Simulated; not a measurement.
**C2H7B: density, localisation and related maps**

Input

```
crystal:
  periodic: [false, false, false]
  atoms:
    - { symbol: B, position_ang: [0.344043, 0.011206, -0.079842] }
    - { symbol: C, position_ang: [0.679855, 0.013642, 1.468432] }
    - { symbol: H, position_ang: [-0.172939, -0.080933, 2.134481] }
    - { symbol: H, position_ang: [1.391848, -0.775827, 1.704821] }
    - { symbol: H, position_ang: [1.191563, 0.945873, 1.714293] }
    - { symbol: H, position_ang: [1.308509, 0.005757, -0.77164] }
    - { symbol: C, position_ang: [-1.119112, -0.005004, -0.667187] }
    - { symbol: H, position_ang: [-1.542466, -0.997602, -0.4953] }
    - { symbol: H, position_ang: [-1.773887, 0.688063, -0.142296] }
    - { symbol: H, position_ang: [-1.183515, 0.194826, -1.731164] }
basis:
  gaussian: { orbitals: "6-31G*" }
hamiltonian:
  xc: hf
relax:
  f_tol: 0.03
  max_steps: 50
output:
  orbitals: {}
```

Run with:

```sh
dft run input.yaml --threads 1 --pin off --max-ram 2048MiB --backend cpu --events-out ev --progress --plain --runs-dir out
```

The fields are those of the relaxed geometry.

All numbers below come from an electronic-structure code, RHF/6-31G*.

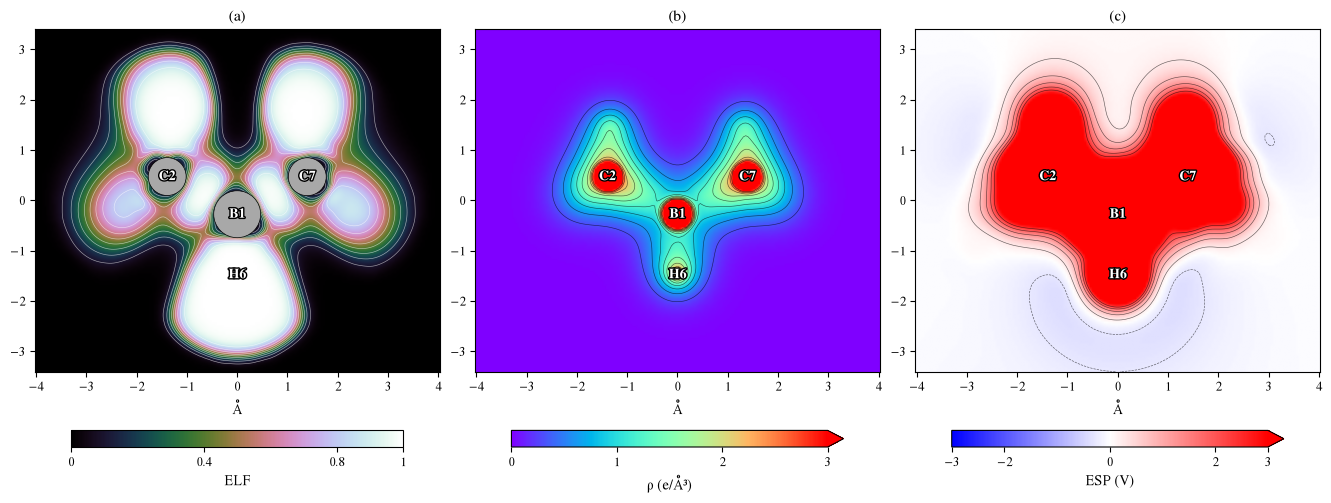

Figure 1. (a) ELF; (b) total electron density; (c) electrostatic potential on the plane of atoms C2, B1 and H6. Grey discs cover the atomic cores in the ELF map.

Q: What does the map show?

A:
- The plane passes through B, C and H nuclei.
- C–B (1.58 Å): ρ at the midpoint is about 1.5 e/Å³; the ELF peaks at about 1 between the atoms (localised, covalent bonding).
- B–H (1.20 Å): ρ is about 1.2 e/Å³ halfway; the ELF climbs to about 1 towards the hydrogen, as it does in any bond to H: an ordinary covalent bond to hydrogen.
- In this plane, outside the dense part of the molecule, the potential is most negative (−0.4 V) near H6.

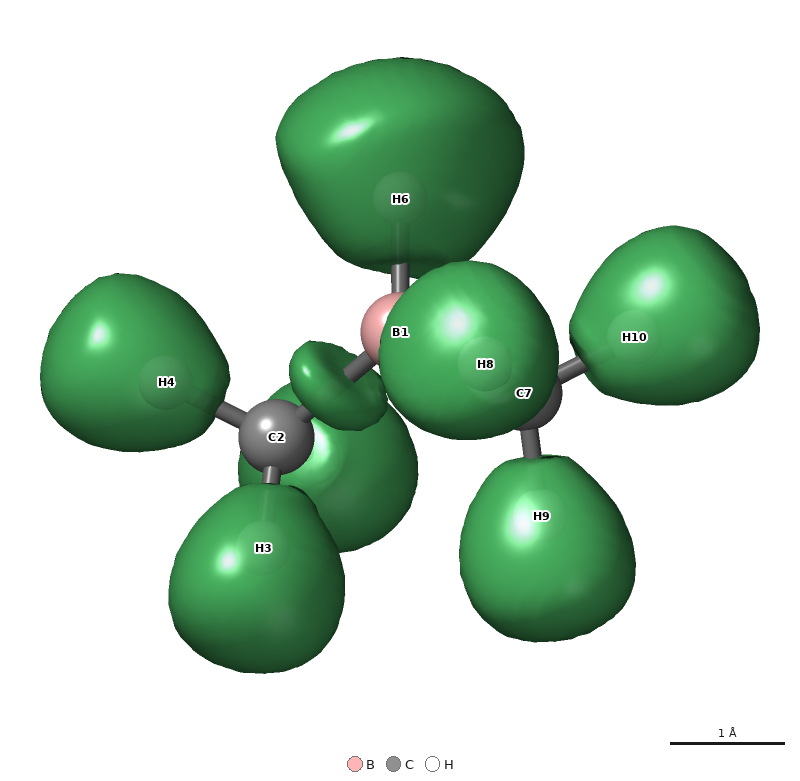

Figure 2. Isosurface of the electron localisation function at 0.9 (green), seen at an oblique angle. Only the valence region is drawn (cores and ρ < 0.01 e/Å³ removed).

Q: What do the ELF domains correspond to?

A: The surface consists of two regions between bonded B–C atoms (shared pairs) and seven regions around hydrogen nuclei. Along the contacts the grid gives the following. C–H (1.09 Å): the ELF climbs to about 1 towards the hydrogen; a covalent bond by its length.

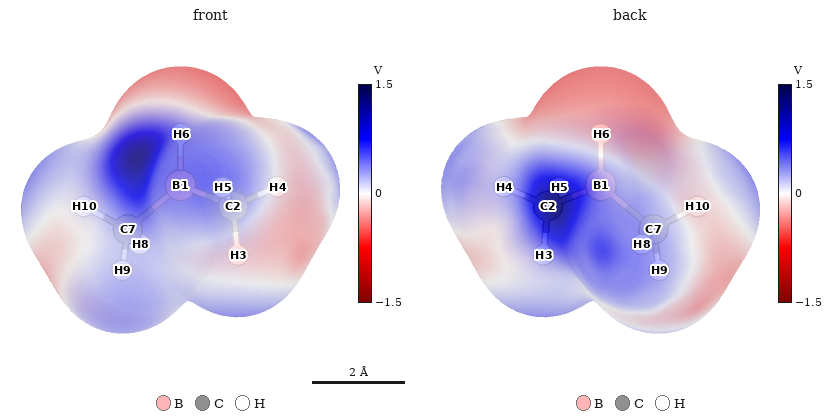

Figure 3. The molecular electrostatic potential painted on the density surface at 0.001 e/bohr³, seen from the front and from behind; the colour scale runs from red (negative) to blue (positive).

Q: Where is the surface potential most negative and most positive?

A: The most negative region (about −0.4 V) lies over H6, the most positive (about +1.2 V) over B1.

Timing: the run behind this (10 atoms in its input) took 7.5 s (wall time) on one thread of Intel Xeon 6975P-C (Granite Rapids), with a peak memory of 0.12 GiB. The host was shared, so the time is rough. The program was a development build.
